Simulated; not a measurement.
**Al5GaSb6 (zincblende [001] superlattice): the gap up the ladder of methods**

What gap does each level of theory give for Al5GaSb6 (zincblende [001] superlattice), and in what time?

Calculated with an electronic-structure code; density functionals, hybrids and G0W0, plane waves, PAW.

**1. Set-up**

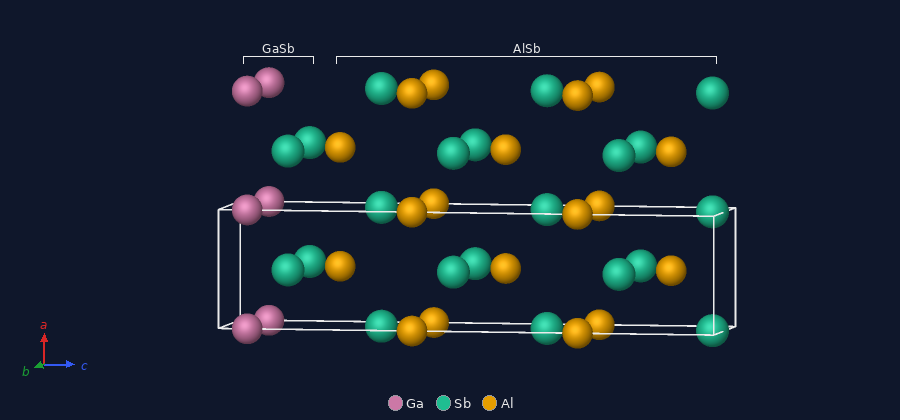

The cell as given, from the side, with the c axis across the page (gallium pink, antimony teal, aluminium orange). 2×1×1 cells are drawn. Some periodic images of atoms are drawn too.

The cell holds 12 atoms: 1 Ga, 6 Sb and 5 Al. Cell: a = 4.317 Å, b = 4.317 Å, c = 18.248 Å, α = 90.0°, β = 90.0°, γ = 90.0°. It derives from GaSb. Regions: GaSb, 2 atoms (1 Ga and 1 Sb); AlSb, 10 atoms (5 Al and 5 Sb). The structure's axis is c.

The structure was relaxed with LDA. The runs that relaxed it are not among those shown. Spin-orbit coupling is left out unless a step names it.

The logs state that the PAW files were generated under PBE.

**2. LDA on the 6×6×2 mesh**

Levels along a band path and on the mesh show where this functional puts the band edges.

This step: DFT, LDA, plane waves, PAW; PAW set soft_1.

Contents of input.yaml:

```yaml
crystal:
  lattice:
    - [4.3171619066, 0.0, 0.0]
    - [0.0, 4.3171645746, 0.0]
    - [0.0, 0.0, 18.2479396741]
  atoms:
    - { symbol: Ga, position: [0.0, 0.0, 0.0415196282] }
    - { symbol: Sb, position: [0.5, 0.0, 0.1238359615] }
    - { symbol: Al, position: [0.5, 0.5, 0.2072456124] }
    - { symbol: Sb, position: [0.0, 0.5, 0.2907778159] }
    - { symbol: Al, position: [0.0, 0.0, 0.3743337481] }
    - { symbol: Sb, position: [0.5, 0.0, 0.4579154325] }
    - { symbol: Al, position: [0.5, 0.5, 0.5415035332] }
    - { symbol: Sb, position: [0.0, 0.5, 0.6250893006] }
    - { symbol: Al, position: [0.0, 0.0, 0.7086654383] }
    - { symbol: Sb, position: [0.5, 0.0, 0.7922117838] }
    - { symbol: Al, position: [0.5, 0.5, 0.8757453653] }
    - { symbol: Sb, position: [0.0, 0.5, 0.9591979434] }
kpoints:
  mp_grid: { grid: [6, 6, 2] }
  band_path:
    path:
      - [[0.0, 0.0, 0.0], [0.5, 0.0, 0.0], [0.5, 0.5, 0.0], [0.0, 0.5, 0.0], [0.0, 0.0, 0.0], [0.0, 0.0, 0.5], [0.5, 0.0, 0.5], [0.5, 0.5, 0.5], [0.0, 0.5, 0.5], [0.0, 0.0, 0.5]]
      - [[0.5, 0.0, 0.0], [0.5, 0.0, 0.5]]
      - [[0.0, 0.5, 0.0], [0.0, 0.5, 0.5]]
      - [[0.5, 0.5, 0.0], [0.5, 0.5, 0.5]]
    npoints: 10
hamiltonian:
  xc: lda
  pseudopotentials: { kind: paw, paw: { folder: soft_1 }, xc_functional: pbe }
scf:
  occupations: { method: fermi_dirac, width: 0.02 }
  n_extra_bands: 8
output:
  eigenvalues: true
  write_density: true
  write_potential: true
  elf: true
  volumetric_format: npy
```

The run is started by

```
dft run input.yaml --threads 3 --pin off --max-ram 92160MiB --backend cuda --events-out ev --progress --plain --runs-dir out --devices 1 --max-vram 13GiB
```

Numbers of over 12 decimals in the logs are rounded to 6 here.

The log of the run:

```text
scf.n_extra_bands = 8 over 59 filled bands (N_el = 118.0): the run solves 67 bands
GPUs: using 1 of 1 available (devices: 1).
Engine: dft, x86_64-unknown-linux-gnu
Pseudopotentials: kind: paw
Pseudopotential: Ga, paw, valence charge 13, recommended cutoff 420 eV (normal), soft_1/Ga.paw
Pseudopotential: Sb, paw, valence charge 15, recommended cutoff 420 eV (normal), soft_1/Sb.paw
Pseudopotential: Al, paw, valence charge 3, recommended cutoff 420 eV (normal), soft_1/Al.paw
Functional definition: SPW92
  exchange = slater_x
  correlation = pw_c
device memory: the entry about to start is reckoned to put 6.2 GiB on a device that reports 47.5 GiB free (of which the cap on the GPU budget leaves the run 13.0 GiB)
GPU FFT provider: cuFFT
GPU libraries: cuBLAS 13.8.2, cuFFT 12.4.0, cuSOLVER 12.3.4
Crystal: 12 atoms, lattice volume = 340.103 Å³
Basis set: ecut = 420 eV, 6613 PW (Γ)
Bands: 67, of which v1, the nominal top of the filled ones, is band 59 counted from 1 (58 counted from 0)
Symmetry: 4 space group operations
Space group: Pmm2 (ITA 25), of the structure as read, at distance tolerance 7.0e-5 Å
k-points: 32 of 72
Non-local potential: Ga, projectors of the file, l = 0: 2, l = 1: 2, l = 2: 3, l = 3: 1
Non-local potential: Sb, projectors of the file, l = 0: 2, l = 1: 2, l = 2: 2, l = 3: 1
Non-local potential: Al, projectors of the file, l = 0: 2, l = 1: 2, l = 2: 1
PAW form: soft (Blöchl's): semilocal exchange-correlation on the pseudo side does not see the compensation charge
PAW frozen core: Ga, regenerated for the run's functional, and the local potential with it (the file was generated under x = pbe(κ = 0.804, μ = 0.219515), c = pbe(β = 0.066725))
PAW frozen core: Sb, regenerated for the run's functional, and the local potential with it (the file was generated under x = pbe(κ = 0.804, μ = 0.219515), c = pbe(β = 0.066725))
PAW frozen core: Al, regenerated for the run's functional, and the local potential with it (the file was generated under x = pbe(κ = 0.804, μ = 0.219515), c = pbe(β = 0.066725))
PAW one-centre angular grid: Ga, 590 points (default); XC on 64 Gauss nodes
PAW one-centre angular grid: Sb, 590 points (default); XC on 64 Gauss nodes
PAW one-centre angular grid: Al, 110 points (default); XC on 64 Gauss nodes
Initial density: superposition of atomic densities (chi_scale 0.1, normalization cell, long waves kept (reshape's long-wave potential 0.09 eV rms))
Initial wavefunctions: pseudopotential atomic-orbital guess
GPU buffer pool allocated for 112500 grid points (all kernels)
GPU transforms: local potential and band sums: pruned to the plane-wave sphere, on 30×30×125
Functional: x = slater, c = lda
SCF iter   1: F=—  HF=-44289.245662 eV  |F-HF|=—  |Δ(HF+E_count)|=         —  Δρ=2.97e-2  dr2=2.93e0  ethr=3.10e-3  ⟨swp⟩=7.5  Hψ=8517  notcnv=0
preconditioner: auto → Resta (q_TF=auto, 2.287 Å⁻¹)  ε∞=4.9  [insulator: Δε(μ)=1.004 eV  Ē_g=7.100 eV  σ=0.020 eV  W_gap=1.00  n_scr=76 (ndim 8)  ℏωp=13.9 eV  f_vac=0.000  D(μ)=0.00/eV (n_scr^D=0)  ε∞_Penn≈4.9]
SCF iter   2: F=—  HF=-44288.684479 eV  |F-HF|=—  |Δ(HF+E_count)|=   5.61e-1  Δρ=1.75e-2  dr2=1.10e0  ethr=2.49e-3  ⟨swp⟩=1.7  Hψ=2549  notcnv=0  defer=5
SCF iter   3: F=—  HF=-44288.370793 eV  |F-HF|=—  |Δ(HF+E_count)|=   3.14e-1  Δρ=2.25e-3  dr2=4.21e-2  ethr=9.36e-4  ⟨swp⟩=2.5  Hψ=2986  notcnv=0  defer=84
SCF iter   4: F=—  HF=-44288.363504 eV  |F-HF|=—  |Δ(HF+E_count)|=   7.29e-3  Δρ=1.62e-3  dr2=8.75e-3  ethr=3.57e-5  ⟨swp⟩=3.2  Hψ=3401  notcnv=0  defer=84
SCF iter   5: F=—  HF=-44288.363048 eV  |F-HF|=—  |Δ(HF+E_count)|=   4.56e-4  Δρ=5.15e-4  dr2=1.65e-3  ethr=7.41e-6  ⟨swp⟩=2.0  Hψ=3280  notcnv=0  defer=84
SCF iter   6: F=—  HF=-44288.363161 eV  |F-HF|=—  |Δ(HF+E_count)|=   1.13e-4  Δρ=1.45e-4  dr2=2.31e-4  ethr=1.39e-6  ⟨swp⟩=2.0  Hψ=2988  notcnv=0  defer=84
SCF iter   7: F=—  HF=-44288.363118 eV  |F-HF|=—  |Δ(HF+E_count)|=   4.33e-5  Δρ=6.16e-5  dr2=1.00e-5  ethr=1.96e-7  ⟨swp⟩=2.0  Hψ=2988  notcnv=0  defer=84
SCF iter   8: F=—  HF=-44288.363531 eV  |F-HF|=—  |Δ(HF+E_count)|=   4.14e-4  Δρ=1.39e-5  dr2=6.30e-7  ethr=8.49e-9  ⟨swp⟩=2.0  Hψ=3029  notcnv=0  defer=84
SCF iter   9: F=-44288.363532 eV  HF=-44288.363532 eV  |F-HF|=3.47e-9  |Δ(HF+E_count)|=   9.57e-8  Δρ=2.63e-6  dr2=3.16e-8  ethr=8.47e-11  ⟨swp⟩=10.9  Hψ=7911  notcnv=0
SCF 1 converged in 9 iterations: F = -44288.363532 eV  dr2 = 3.16e-8
[...]
device memory: the entry about to start is reckoned to put 5.1 GiB on a device that reports 47.3 GiB free (of which the cap on the GPU budget leaves the run 13.0 GiB)
NSCF: frozen V_eff on 124 k-points
SCF converged after 9 iterations
Free energy (F): -44288.363532 eV
Harris-Foulkes:  -44288.363532 eV  (|F-HF|=3.47e-9)
Internal energy: -44288.363532 eV  (E = F + TS)
E sigma→0 (E₀):  -44288.363532 eV
Fermi energy:    6.994793 eV
--- Per-component energies (eV) ---
  E_band       = -1289.141924
  E_kinetic    = 1216.137408
  E_local      = -14284.148899  (includes V_loc(G=0)·N_el)
  E_nonlocal   = 2337.140942
  E_hartree    = 6402.902084
  E_xc         = -835.935607
  E_vxc        = -745.201903  (∫ρ·V_xc dr)
  E_paw        = -30530.960738  (= ΣΔE_a)
  E_vpaw       = -2618.876751  (= ΣTr[D̂ρ^β])
  E_aug_tail   = 0.000530  (compensation charges beyond the density's cutoff)
  E_ewald      = -8598.859181
  E_core_change = 5.359929  (= ΣΔE_core)
  E_smearing   = -0.000000  (= −TS)
  E_closure    = 0.000000  (closes the sum)
  Σ components = -44288.363532   (vs F -44288.363532, Δ=0.00e0)
--- Band table (eV; the first three rows and the last of 32) ---
  k-point 0: bands = [... 55 lower, 5.6676, 6.5219, 6.5222, 6.5319, 7.4630, 7.6193, 7.8002, 7.8226, ... 4 higher]
  k-point 1: bands = [... 55 lower, 6.1663, 6.1663, 6.2803, 6.2808, 7.4849, 7.6504, 7.8957, 8.1054, ... 4 higher]
  k-point 2: bands = [... 55 lower, 5.7748, 5.7795, 5.9472, 6.4323, 7.8389, 8.1374, 8.3112, 8.5222, ... 4 higher]
  k-point 31: bands = [... 55 lower, 4.0505, 4.0506, 4.0653, 4.0655, 8.0376, 8.0379, 8.0953, 8.1777, ... 4 higher]
```

The job ended after 18 s (1 × NVIDIA H100 80GB HBM3 (shared by 6 runs) with 3 threads of AMD EPYC 7R13 (Zen 3), shared host; peak memory 1.2 GiB; 28 s of CPU time).

The column dr2 measures how far the density is from self-consistency, as an energy; F and HF (Harris–Foulkes) agree once it is small.

Numbers from this step:

```
filled bands         : 59
gap                  : 0.9311 eV
valence top at       : Γ
conduction bottom at : Γ
least direct gap     : 0.9311 eV
```

Over mesh and path the gap is 0.931 eV, direct, at k = Γ.

**3. LDA+SOC on the 6×6×2 mesh**

This run has two-component orbitals with spin-orbit coupling.

This step: DFT, LDA with spin-orbit coupling, plane waves, PAW; PAW set soft_1.

input.yaml: that of step 2 with these lines changed.

```diff
@@ -22,18 +22,21 @@
     path:
-      - [[0.0, 0.0, 0.0], [0.5, 0.0, 0.0], [0.5, 0.5, 0.0], [0.0, 0.5, 0.0], [0.0, 0.0, 0.0], [0.0, 0.0, 0.5], [0.5, 0.0, 0.5], [0.5, 0.5, 0.5], [0.0, 0.5, 0.5], [0.0, 0.0, 0.5]]
-      - [[0.5, 0.0, 0.0], [0.5, 0.0, 0.5]]
-      - [[0.0, 0.5, 0.0], [0.0, 0.5, 0.5]]
-      - [[0.5, 0.5, 0.0], [0.5, 0.5, 0.5]]
-    npoints: 10
+      - [0.0, 0.0, 0.0]
+      - [0.5, 0.0, 0.0]
+      - [0.5, 0.5, 0.0]
+      - [0.0, 0.5, 0.0]
+      - [0.0, 0.0, 0.5]
+      - [0.5, 0.0, 0.5]
+      - [0.5, 0.5, 0.5]
+      - [0.0, 0.5, 0.5]
+    npoints: 1
 hamiltonian:
   xc: lda
-  pseudopotentials: { kind: paw, paw: { folder: soft_1 }, xc_functional: pbe }
+  pseudopotentials: { kind: paw_fr, paw: { folder: soft_1 }, xc_functional: pbe }
 scf:
   occupations: { method: fermi_dirac, width: 0.02 }
-  n_extra_bands: 8
+  n_extra_bands: 16
+magnetization:
+  noncollinear: true
+  spin_orbit: true
 output:
   eigenvalues: true
-  write_density: true
-  write_potential: true
-  elf: true
-  volumetric_format: npy
```

The log of the run:

```text
[...]
GPUs: using 1 of 1 available (devices: 1).
[...]
non-collinear run that drives no moment, with spin-orbit: no starting moment large enough to seed its density (crystal.atoms[].spin), no starting occupations that ask for one, no magnetisation constraint and no magnetic field, so the semilocal B_xc is pinned to zero
[...]
GPU FFT provider: cuFFT
GPU libraries: cuBLAS 13.8.2, cuFFT 12.4.0, cuSOLVER 12.3.4
Crystal: 12 atoms, lattice volume = 340.103 Å³
Basis set: ecut = 420 eV, 6613 PW (Γ)
Bands: 134, of which v1, the nominal top of the filled ones, is band 118 counted from 1 (117 counted from 0)
Symmetry: 4 space group operations + 4 with time reversal
[...]
k-points: 32 of 72
Projection manifold: j_resolved (fully-relativistic pseudo-atomic orbitals)
[...]
GPU buffer pool allocated for 112500 grid points (all kernels)
[...]
site 7: m = (+0.0000, +0.0000, +0.0000) μB, |m| = 0.0000 μB  (R = 1.09 Å)
  site 8: m = (+0.0000, +0.0000, +0.0000) μB, |m| = 0.0000 μB  (R = 1.09 Å)
  site 9: m = (+0.0000, +0.0000, +0.0000) μB, |m| = 0.0000 μB  (R = 1.09 Å)
  site 10: m = (+0.0000, +0.0000, +0.0000) μB, |m| = 0.0000 μB  (R = 1.09 Å)
  site 11: m = (+0.0000, +0.0000, +0.0000) μB, |m| = 0.0000 μB  (R = 1.08 Å)
Free energy (F): -44302.312878 eV
[...]
Internal energy: -44302.312878 eV  (E = F + TS)
E sigma→0 (E₀):  -44302.312878 eV
Fermi energy:    7.103771 eV
[...]
--- Band table (eV; the first three rows and the last of 32) ---
  k-point 0: bands = [... 114 lower, 6.7452, 6.7452, 6.7510, 6.7510, 7.4672, 7.4672, 7.6189, 7.6189, ... 12 higher]
  k-point 1: bands = [... 114 lower, 6.3630, 6.3630, 6.4830, 6.4830, 7.4870, 7.4870, 7.6502, 7.6502, ... 12 higher]
  k-point 2: bands = [... 114 lower, 5.9462, 5.9905, 6.4760, 6.5163, 7.8365, 7.8386, 8.1150, 8.1555, ... 12 higher]
  k-point 31: bands = [... 114 lower, 4.1586, 4.1586, 4.1686, 4.1686, 8.0249, 8.0249, 8.0311, 8.0311, ... 12 higher]
[key lines of the parts left out:]
SCF converged after 9 iterations
Magnetization: |M| = 0.0000 μB,  M = (+0.0000, +0.0000, +0.0000) μB
```

The job ended after 16 s (1 × NVIDIA H100 80GB HBM3 (shared by 6 runs) with 3 threads; peak memory 1.3 GiB).

This step gave:

```yaml
gap: 0.7161 eV
valence_top_at: Γ
conduction_bottom_at: Γ
least_direct_gap: 0.7161 eV
```

Over mesh and listed points the gap is 0.716 eV, direct, at k = Γ. LDA+SOC against LDA: 0.716 − 0.931 = −0.215 eV, with the same mesh, set of files (read in its fully relativistic form for the spin-orbit run) and cutoff, and both edges at the same k points. The spin-orbit run sees mesh and listed points alone, so its gap is an upper bound: the coupling can move an edge off these points, the more so as this crystal has no centre of inversion, and the change over the zone, its sign included where it is small, is not known.

**4. HSE06 on the 4×4×2 mesh**

HSE06 mixes in a quarter of exact exchange at short range.

This step: DFT, HSE06, plane waves, PAW; PAW set soft_1.

input.yaml: that of step 3 with these lines changed.

```diff
@@ -19,3 +19,3 @@
 kpoints:
-  mp_grid: { grid: [6, 6, 2] }
+  mp_grid: { grid: [4, 4, 2] }
   band_path:
@@ -32,10 +32,7 @@
 hamiltonian:
-  xc: lda
-  pseudopotentials: { kind: paw_fr, paw: { folder: soft_1 }, xc_functional: pbe }
+  xc: hse06
+  pseudopotentials: { kind: paw, paw: { folder: soft_1 } }
 scf:
-  occupations: { method: fermi_dirac, width: 0.02 }
-  n_extra_bands: 16
-magnetization:
-  noncollinear: true
-  spin_orbit: true
+  occupations: { method: fixed }
+  n_extra_bands: 8
 output:
```

The log of the run:

```text
[...]
GPUs: using 1 of 1 available (devices: 1).
[...]
davidson cushion auto → on  (no smearing: the cushion is to keep the highest requested band from converging to the state above it; pin scf.eigensolver.cushion to override)
[...]
GPU FFT provider: cuFFT
GPU libraries: cuBLAS 13.8.2, cuFFT 12.4.0, cuSOLVER 12.3.4
Crystal: 12 atoms, lattice volume = 340.103 Å³
Basis set: ecut = 420 eV, 6613 PW (Γ)
[...]
E sigma→0 (E₀):  -45408.618326 eV
Fermi energy:    6.463523 eV
[...]
--- Band table (eV; the first three rows and the last of 18) ---
  k-point 0: bands = [... 55 lower, 5.5091, 6.4293, 6.4296, 6.4635, 8.0779, 8.1461, 8.3369, 8.3505, ... 4 higher]
  k-point 1: bands = [... 55 lower, 6.0533, 6.0533, 6.1745, 6.1750, 8.0142, 8.1716, 8.4724, 8.6563, ... 4 higher]
  k-point 2: bands = [... 55 lower, 5.5915, 5.7152, 5.7530, 6.1820, 8.5406, 8.7245, 8.9816, 9.0712, ... 4 higher]
  k-point 17: bands = [... 55 lower, 3.7483, 3.7484, 3.7614, 3.7618, 8.5727, 8.5730, 8.6558, 8.7179, ... 4 higher]
[key lines of the parts left out:]
Free energy (F): -45408.618326 eV
```

It took 80 s on 1 × NVIDIA H100 80GB HBM3 (shared by 6 runs) with 3 threads; peak memory 1.9 GiB; 2.3 min of CPU time.

Numbers from this step:

```
gap                     : 1.551 eV
valence top at          : Γ
conduction bottom at    : Z
least direct gap        : 1.614 eV
exact-exchange fraction : 0.25
```

Over mesh and listed points the gap is 1.551 eV, from k = Γ to k = (0.000, 0.000, 0.500). The least direct gap found is 1.614 eV, at k = Γ. HSE06 against LDA: 1.551 − 0.931 = +0.620 eV. The runs also differ in mesh (6×6×2 and 4×4×2), and the conduction bottom lies at another k point, so how much of this comes from the functional alone is not known. The program's warnings for this run: metallic iterate.

(Continued in part 2 of 2.)

[Paths, hosts, dates, memory and timing lines, banners, echoed tables and standing remarks are left out of the program output.]

[Logs are printed without paths, hosts, clocks, repeated set-up lines and the standing remarks that a program may print on its own settings, such as how far it seeks lower states.]

[Runs of the session that timed out or met a known fault of the program may be left out.]

[Cells called generated may have been cut or substituted from an entry of the Crystallography Open Database or the Materials Project.]

[Hosts, paths, dates, database ids (printed as entryN), source tags and the programs' standing remarks are cut or masked in the printed files.]

[Where an RPA ε∞ is given, it is that of the G0W0 mesh and is not shown converged in it. Names of k-points follow the symmetry that the program found, which can be lower than the space group named. Band edges on a path are those of the sampled points; other points can move an edge, and change direct to indirect where valleys lie close.]

[Hybrid gaps are those of their k-mesh and are not shown converged in it.]
